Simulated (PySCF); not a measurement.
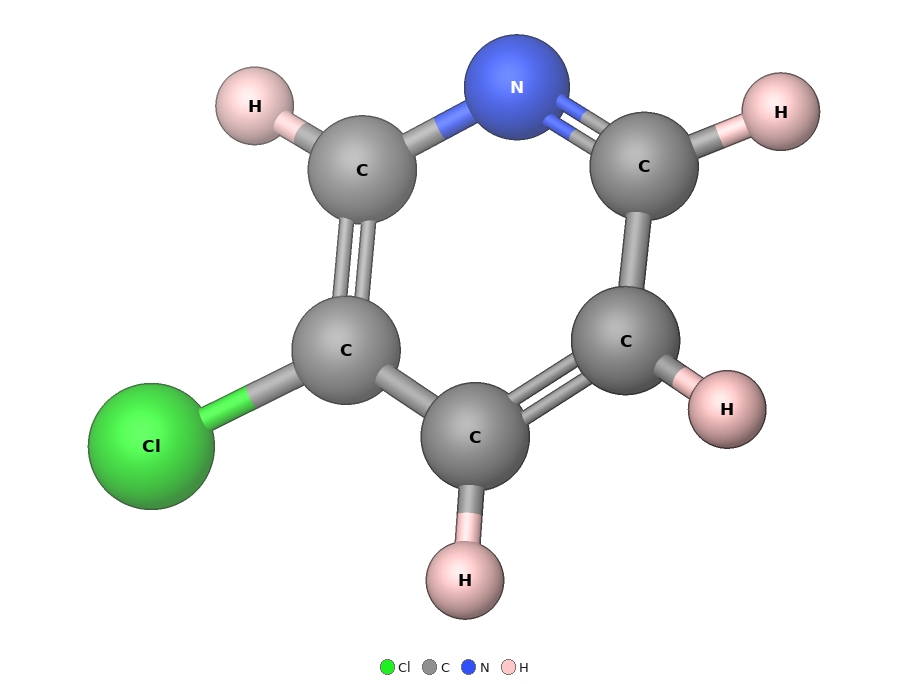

Orthographic view. Depth is shown by fading: the farther an atom, the more it takes the colour of the background. Geometry: a frame of a GFN2-xTB molecular-dynamics simulation, not a minimum.

Question: Write the InChI string.

Answer: InChI=1S/C5H4ClN/c6-5-2-1-3-7-4-5/h1-4H

The PBE0/pcSseg-1 NMR shielding run behind this (11 atoms in its input) took 11 s of wall time on one thread of Arm Neoverse V1, with a peak memory of 0.72 GiB. The host was shared with other jobs.
